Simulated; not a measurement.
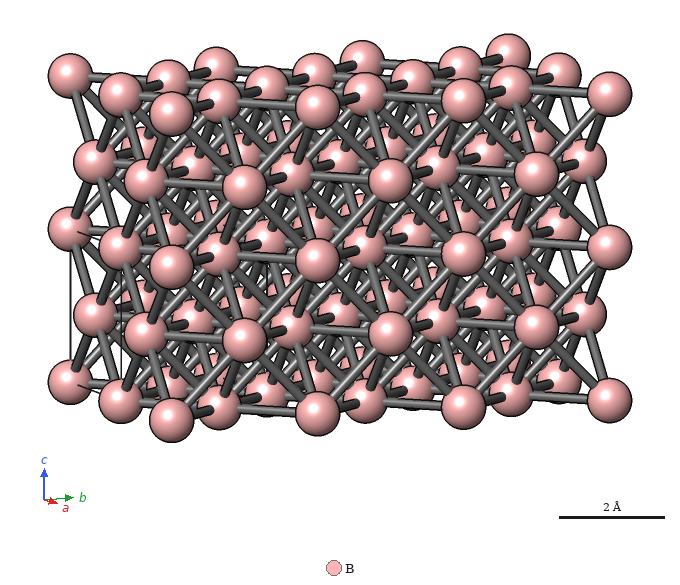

**Figure 1.** The input geometry (ball-and-stick view of the cell 4 times as large as that of the calculation, set on its symmetry axes, repeated 2 × 3 × 2, seen slightly off an axis). Near neighbours in the crystal (not all of them lie inside the picture): B has 12 B at 2.09 Å.

# B: geometry relaxation (part 1 of 2)

B (Fm-3m, 1 atom in the cell), computed with DFT, PBE, PAW with the program's default frozen-core files, scalar-relativistic, no spin polarisation.

The structure was built on a prototype by a generator; it need not be a known phase. It belongs to a series of runs on one base structure; here: cell relaxed at zero pressure.

**Output**
```
Engine: dft, x86_64-unknown-linux-gnu
Pseudopotentials: kind: paw
Pseudopotential: B, paw, valence charge 3, recommended cutoff 420 eV (normal), B.paw
Functional definition: PBE
  parameter kappa = 0.804
  parameter beta = 0.06672455060314922
  exchange = pbe_x(kappa = kappa, mu = beta*pi^2/3)
  correlation = pbe_c(beta = beta)
Crystal: 1 atoms, lattice volume = 6.500 Å³
Basis set: ecut = 420 eV, 137 PW (Γ), exchange–correlation on 30×30×30 points (8 copies of the dense FFT grid, shifted against one another)
Bands: 6, of which v1, the nominal top of the filled ones, is band 2 counted from 1 (1 counted from 0)
Symmetry: 48 space group operations
Space group: Fm-3m (ITA 225), of the structure as read, at distance tolerance 1.9e-5 Å
k-points: 364 of 12167
Non-local potential: B, projectors of the file, l = 0: 2, l = 1: 2, l = 2: 1
PAW form: soft (Blöchl's): semilocal exchange-correlation on the pseudo side does not see the compensation charge
PAW one-centre angular grid: B, 110 points (default); XC on 64 Gauss nodes
Initial density: superposition of atomic densities (neutral atoms: chi_scale 0, normalization atom), corrected by the library's trained network
Initial wavefunctions: pseudopotential atomic-orbital guess
Functional: x = pbe(κ = 0.804, μ = 0.2195149727645171), c = pbe(β = 0.06672455060314922)
SCF iter   1: F=—  HF=-154.514716 eV  |F-HF|=—  |Δ(HF+E_count)|=         —  Δρ=2.39e-3  dr2=1.38e-4  ethr=1.77e-3  ⟨swp⟩=4.5  Hψ=16259  notcnv=0
preconditioner: auto → none  [metal: Δε(μ)=0.064 eV  Ē_g=22.692 eV  σ=0.080 eV  W_gap=0.19  n_scr=0 (ndim 8)  ℏωp=25.2 eV  f_vac=0.000  D(μ)=0.21/eV (n_scr^D=0)]
SCF iter   2: F=—  HF=-154.514715 eV  |F-HF|=—  |Δ(HF+E_count)|=   4.92e-7  Δρ=1.12e-3  dr2=2.76e-5  ethr=4.62e-6  ⟨swp⟩=1.0  Hψ=5109  notcnv=0
SCF iter   3: F=—  HF=-154.514734 eV  |F-HF|=—  |Δ(HF+E_count)|=   1.90e-5  Δρ=1.07e-4  dr2=3.20e-7  ethr=9.21e-7  ⟨swp⟩=1.0  Hψ=2047  notcnv=0
iter 4 did not close the SCF: its close was put off for the readings that it lacked (scf_convergence_deferred on its scf_iter line)
SCF iter   4: F=-154.514734 eV  HF=-154.514734 eV  |F-HF|=1.78e-9  |Δ(HF+E_count)|=   6.67e-8  Δρ=1.62e-5  dr2=1.05e-8  ethr=1.07e-8  ⟨swp⟩=1.0  Hψ=2047  notcnv=0
iter 5 did not close the SCF: its close was put off for the readings that it lacked (scf_convergence_deferred on its scf_iter line)
SCF iter   5: F=-154.514734 eV  HF=-154.514734 eV  |F-HF|=1.51e-11  |Δ(HF+E_count)|=   1.51e-9  Δρ=2.13e-6  dr2=1.77e-10  ethr=3.52e-10  ⟨swp⟩=1.0  Hψ=2047  notcnv=0
SCF iter   6: F=-154.514734 eV  HF=-154.514734 eV  |F-HF|=1.14e-13  |Δ(HF+E_count)|=  1.02e-11  Δρ=2.78e-7  dr2=3.11e-12  ethr=5.91e-12  ⟨swp⟩=3.2  Hψ=6358  notcnv=0
SCF 1 converged in 6 iterations: F = -154.514734 eV  dr2 = 3.11e-12
  greatest PAW one-centre occupation: 0.486 electrons in one spin orbital (limit 2), on the B atom at site 0 (counted from 0), in its partial waves of l = 0
relax step   1: F+E_penalty+E_count = -154.51473449 eV  Δ(F+E_penalty+E_count) = +0.000e0 eV  max|allowed force component| = 0.000e0 eV/Å  Δτ_max = 0.0000 Å  P = -22.172 GPa  Ω = 6.500 Å³  (6 SCF iters, accepted)
Crystal: 1 atoms, lattice volume = 6.167 Å³
Basis set: ecut = 420 eV, 113 PW (Γ), exchange–correlation on 30×30×30 points (8 copies of the dense FFT grid, shifted against one another)
Initial density: handed on by an earlier stage of this run
Initial wavefunctions: those handed on with the density
iter 1 solved again at ethr=9.11e-6 eV; its pass at ethr=3.10e-3 eV (dr2=2.73e-4 eV) is discarded
SCF iter   1: F=—  HF=-154.550819 eV  |F-HF|=—  |Δ(HF+E_count)|=         —  Δρ=2.95e-3  dr2=2.75e-4  ethr=9.11e-6  ⟨swp⟩=1.0  Hψ=19921  notcnv=0
preconditioner: auto → none  [metal: Δε(μ)=0.050 eV  Ē_g=23.539 eV  σ=0.080 eV  W_gap=0.15  n_scr=0 (ndim 8)  ℏωp=25.9 eV  f_vac=0.000  D(μ)=0.21/eV (n_scr^D=0)]
SCF iter   2: F=—  HF=-154.550734 eV  |F-HF|=—  |Δ(HF+E_count)|=   8.56e-5  Δρ=1.41e-3  dr2=6.10e-5  ethr=9.11e-6  ⟨swp⟩=1.0  Hψ=2184  notcnv=0
SCF iter   3: F=—  HF=-154.550713 eV  |F-HF|=—  |Δ(HF+E_count)|=   2.04e-5  Δρ=4.78e-5  dr2=5.42e-8  ethr=3.33e-9  ⟨swp⟩=6.8  Hψ=8487  notcnv=0
SCF iter   4: F=-154.550713 eV  HF=-154.550713 eV  |F-HF|=1.95e-11  |Δ(HF+E_count)|=   5.96e-9  Δρ=1.01e-6  dr2=1.48e-11  ethr=1.81e-9  ⟨swp⟩=4.8  Hψ=7464  notcnv=0
SCF 2 converged in 4 iterations: F = -154.550713 eV  dr2 = 1.48e-11
  greatest PAW one-centre occupation: 0.491 electrons in one spin orbital (limit 2), on the B atom at site 0 (counted from 0), in its partial waves of l = 0
relax step   2: F+E_penalty+E_count = -154.55071316 eV  Δ(F+E_penalty+E_count) = -3.598e-2 eV  max|allowed force component| = 0.000e0 eV/Å  Δτ_max = 0.0000 Å  P = -11.357 GPa  Ω = 6.167 Å³  energy of the carried Pulay correction = +6.599e-4 eV  (4 SCF iters, dr2 threshold 1.00e-7 eV, accepted)
Crystal: 1 atoms, lattice volume = 5.853 Å³
iter 1 solved again at ethr=9.74e-6 eV; its pass at ethr=3.10e-3 eV (dr2=2.92e-4 eV) is discarded
SCF iter   1: F=—  HF=-154.561296 eV  |F-HF|=—  |Δ(HF+E_count)|=         —  Δρ=3.21e-3  dr2=2.94e-4  ethr=9.74e-6  ⟨swp⟩=1.0  Hψ=19904  notcnv=0
preconditioner: auto → none  [metal: Δε(μ)=0.024 eV  Ē_g=24.425 eV  σ=0.080 eV  W_gap=0.08  n_scr=0 (ndim 8)  ℏωp=26.6 eV  f_vac=0.000  D(μ)=0.19/eV (n_scr^D=0)]
SCF iter   2: F=—  HF=-154.561209 eV  |F-HF|=—  |Δ(HF+E_count)|=   8.71e-5  Δρ=1.54e-3  dr2=6.58e-5  ethr=9.74e-6  ⟨swp⟩=1.0  Hψ=2184  notcnv=0
SCF iter   3: F=—  HF=-154.561188 eV  |F-HF|=—  |Δ(HF+E_count)|=   2.12e-5  Δρ=4.86e-5  dr2=5.07e-8  ethr=3.33e-9  ⟨swp⟩=6.7  Hψ=8475  notcnv=0
SCF iter   4: F=-154.561188 eV  HF=-154.561188 eV  |F-HF|=2.68e-11  |Δ(HF+E_count)|=   4.90e-9  Δρ=1.44e-6  dr2=2.78e-11  ethr=1.69e-9  ⟨swp⟩=4.7  Hψ=7455  notcnv=0
SCF 3 converged in 4 iterations: F = -154.561188 eV  dr2 = 2.78e-11
  greatest PAW one-centre occupation: 0.498 electrons in one spin orbital (limit 2), on the B atom at site 0 (counted from 0), in its partial waves of l = 0
relax step   3: F+E_penalty+E_count = -154.56118787 eV  Δ(F+E_penalty+E_count) = -1.047e-2 eV  max|allowed force component| = 0.000e0 eV/Å  Δτ_max = 0.0000 Å  P = +1.915 GPa  Ω = 5.853 Å³  energy of the carried Pulay correction = +1.316e-3 eV  (4 SCF iters, dr2 threshold 1.00e-7 eV, accepted)
Crystal: 1 atoms, lattice volume = 5.896 Å³
iter 1 solved again at ethr=2.07e-7 eV; its pass at ethr=3.10e-3 eV (dr2=6.21e-6 eV) is discarded
SCF iter   1: F=—  HF=-154.561338 eV  |F-HF|=—  |Δ(HF+E_count)|=         —  Δρ=4.65e-4  dr2=6.22e-6  ethr=2.07e-7  ⟨swp⟩=1.1  Hψ=18422  notcnv=0
preconditioner: auto → none  [metal: Δε(μ)=0.008 eV  Ē_g=24.302 eV  σ=0.080 eV  W_gap=0.03  n_scr=0 (ndim 8)  ℏωp=26.5 eV  f_vac=0.000  D(μ)=0.20/eV (n_scr^D=0)]
SCF iter   2: F=—  HF=-154.561337 eV  |F-HF|=—  |Δ(HF+E_count)|=   9.57e-7  Δρ=2.24e-4  dr2=1.41e-6  ethr=2.07e-7  ⟨swp⟩=1.0  Hψ=2184  notcnv=0
SCF iter   3: F=-154.561336 eV  HF=-154.561336 eV  |F-HF|=1.63e-10  |Δ(HF+E_count)|=   4.26e-7  Δρ=6.99e-6  dr2=1.08e-9  ethr=3.33e-9  ⟨swp⟩=5.0  Hψ=7653  notcnv=0
SCF 4 converged in 3 iterations: F = -154.561336 eV  dr2 = 1.08e-9
  greatest PAW one-centre occupation: 0.497 electrons in one spin orbital (limit 2), on the B atom at site 0 (counted from 0), in its partial waves of l = 0
relax step   4: F+E_penalty+E_count = -154.56133619 eV  Δ(F+E_penalty+E_count) = -1.483e-4 eV  max|allowed force component| = 0.000e0 eV/Å  Δτ_max = 0.0000 Å  P = -0.124 GPa  Ω = 5.896 Å³  energy of the carried Pulay correction = +1.224e-3 eV  (3 SCF iters, dr2 threshold 1.00e-7 eV, accepted)
Crystal: 1 atoms, lattice volume = 5.894 Å³
iter 1 solved again at ethr=7.82e-10 eV; its pass at ethr=3.10e-3 eV (dr2=2.35e-8 eV) is discarded
SCF iter   1: F=—  HF=-154.561342 eV  |F-HF|=—  |Δ(HF+E_count)|=         —  Δρ=2.70e-5  dr2=2.36e-8  ethr=7.82e-10  ⟨swp⟩=1.1  Hψ=18418  notcnv=0
preconditioner: auto → none  [metal: Δε(μ)=0.010 eV  Ē_g=24.310 eV  σ=0.080 eV  W_gap=0.03  n_scr=0 (ndim 8)  ℏωp=26.5 eV  f_vac=0.000  D(μ)=0.20/eV (n_scr^D=0)]
SCF iter   2: F=-154.561343 eV  HF=-154.561343 eV  |F-HF|=2.41e-9  |Δ(HF+E_count)|=   6.45e-7  Δρ=1.26e-5  dr2=5.04e-9  ethr=7.82e-10  ⟨swp⟩=5.0  Hψ=5479  notcnv=0
SCF 5 converged in 2 iterations: F = -154.561343 eV  dr2 = 5.04e-9
relax step   5: F+E_penalty+E_count = -154.56134285 eV  Δ(F+E_penalty+E_count) = -6.669e-6 eV  max|allowed force component| = 0.000e0 eV/Å  Δτ_max = 0.0000 Å  P = -0.002 GPa  Ω = 5.894 Å³  energy of the carried Pulay correction = +1.229e-3 eV  (2 SCF iters, dr2 threshold 3.83e-8 eV, accepted)
Initial wavefunctions: pseudopotential atomic-orbital guess (no wavefunctions were taken with the density)
iter 1 solved again at ethr=3.54e-8 eV; its pass at ethr=3.10e-3 eV (dr2=1.06e-6 eV) is discarded
SCF iter   1: F=—  HF=-154.560632 eV  |F-HF|=—  |Δ(HF+E_count)|=         —  Δρ=2.33e-4  dr2=3.12e-7  ethr=3.54e-8  ⟨swp⟩=2.0  Hψ=21947  notcnv=0
preconditioner: auto → none  [metal: Δε(μ)=0.009 eV  Ē_g=24.310 eV  σ=0.080 eV  W_gap=0.03  n_scr=0 (ndim 8)  ℏωp=26.5 eV  f_vac=0.000  D(μ)=0.20/eV (n_scr^D=0)]
SCF iter   2: F=—  HF=-154.560634 eV  |F-HF|=—  |Δ(HF+E_count)|=   1.84e-6  Δρ=1.19e-4  dr2=8.18e-8  ethr=1.04e-8  ⟨swp⟩=1.1  Hψ=2226  notcnv=0
SCF iter   3: F=—  HF=-154.560634 eV  |F-HF|=—  |Δ(HF+E_count)|=   4.10e-7  Δρ=8.01e-7  dr2=1.51e-11  ethr=2.73e-9  ⟨swp⟩=2.1  Hψ=2718  notcnv=0
SCF iter   4: F=-154.560634 eV  HF=-154.560634 eV  |F-HF|=1.14e-13  |Δ(HF+E_count)|=  1.66e-11  Δρ=1.15e-7  dr2=2.24e-13  ethr=1.00e-12  ⟨swp⟩=4.0  Hψ=4941  notcnv=0
SCF 6 converged in 4 iterations: F = -154.560634 eV  dr2 = 2.24e-13
relax step   6: F+E_penalty+E_count = -154.56063407 eV  Δ(F+E_penalty+E_count) = +7.088e-4 eV  max|allowed force component| = 0.000e0 eV/Å  Δτ_max = 0.0000 Å  P = -0.258 GPa  Ω = 5.894 Å³  stress off target by 2.58e-1 GPa  SCF on the basis re-selected at this cell (its energy is not comparable with the rows above)  (4 SCF iters)
basis re-selected at this cell: Δ(F+E_penalty+E_count) = +7.088e-4 eV, ΔP = -0.257 GPa vs the last step (what re-selecting the basis moved, of the pressure what is left beyond the Pulay correction that the steps carried, after the strain that the cell walked since its last selection, with what the two solves' SCF thresholds leave and, on support functions, any second-order correction that the steps lacked; it is no measure of the basis error at this ecutwfc). This SCF's stress stands 2.58e-1 GPa from its target on what of the cell is left free (relax.cell.stress_tol is 5.00e-2 GPa) and its largest allowed force component is 0.00e0 eV/Å (relax.f_tol is 5.00e-3 eV/Å): not within both, so this SCF does not close the relaxation
Crystal: 1 atoms, lattice volume = 5.888 Å³
iter 1 solved again at ethr=3.41e-9 eV; its pass at ethr=3.10e-3 eV (dr2=1.02e-7 eV) is discarded
SCF iter   1: F=—  HF=-154.560647 eV  |F-HF|=—  |Δ(HF+E_count)|=         —  Δρ=5.97e-5  dr2=1.02e-7  ethr=3.41e-9  ⟨swp⟩=1.0  Hψ=18380  notcnv=0
preconditioner: auto → none  [metal: Δε(μ)=0.011 eV  Ē_g=24.326 eV  σ=0.080 eV  W_gap=0.03  n_scr=0 (ndim 8)  ℏωp=26.5 eV  f_vac=0.000  D(μ)=0.20/eV (n_scr^D=0)]
SCF iter   2: F=-154.560647 eV  HF=-154.560647 eV  |F-HF|=7.86e-9  |Δ(HF+E_count)|=   6.31e-7  Δρ=2.88e-5  dr2=2.32e-8  ethr=3.33e-9  ⟨swp⟩=4.3  Hψ=7215  notcnv=0
SCF 7 converged in 2 iterations: F = -154.560647 eV  dr2 = 2.32e-8
relax step   7: F+E_penalty+E_count = -154.56064718 eV  Δ(F+E_penalty+E_count) = -1.312e-5 eV  max|allowed force component| = 0.000e0 eV/Å  Δτ_max = 0.0000 Å  P = +0.000 GPa  Ω = 5.888 Å³  energy of the carried Pulay correction = +8.623e-6 eV  (2 SCF iters, dr2 threshold 1.00e-7 eV, accepted)
iter 1 solved again at ethr=3.17e-8 eV; its pass at ethr=3.10e-3 eV (dr2=9.51e-7 eV) is discarded
SCF iter   1: F=—  HF=-154.560642 eV  |F-HF|=—  |Δ(HF+E_count)|=         —  Δρ=2.91e-5  dr2=2.31e-8  ethr=3.17e-8  ⟨swp⟩=2.0  Hψ=21991  notcnv=0
SCF iter   2: F=—  HF=-154.560643 eV  |F-HF|=—  |Δ(HF+E_count)|=   6.53e-7  Δρ=1.43e-5  dr2=5.42e-9  ethr=7.69e-10  ⟨swp⟩=1.0  Hψ=2184  notcnv=0
SCF iter   3: F=-154.560643 eV  HF=-154.560643 eV  |F-HF|=4.55e-13  |Δ(HF+E_count)|=   1.39e-9  Δρ=2.92e-7  dr2=1.95e-12  ethr=1.00e-12  ⟨swp⟩=4.0  Hψ=7105  notcnv=0
SCF 8 converged in 3 iterations: F = -154.560643 eV  dr2 = 1.95e-12
relax step   8: F+E_penalty+E_count = -154.56064254 eV  Δ(F+E_penalty+E_count) = +4.649e-6 eV  max|allowed force component| = 0.000e0 eV/Å  Δτ_max = 0.0000 Å  P = +0.000 GPa  Ω = 5.888 Å³  stress off target by 1.08e-4 GPa  SCF on the basis re-selected at this cell (its energy is not comparable with the rows above)  (3 SCF iters)
```

Time and hardware: the run behind this took 9.2 s (wall time) on one thread of Intel Xeon Platinum 8488C (Sapphire Rapids), with a peak memory of 0.34 GiB. The command was `dft run input.yaml --threads 1 --pin off --max-ram 3584MiB --backend cpu --events-out ev --progress --plain --runs-dir out`. The host was shared, so the time is rough. The program was a development build.
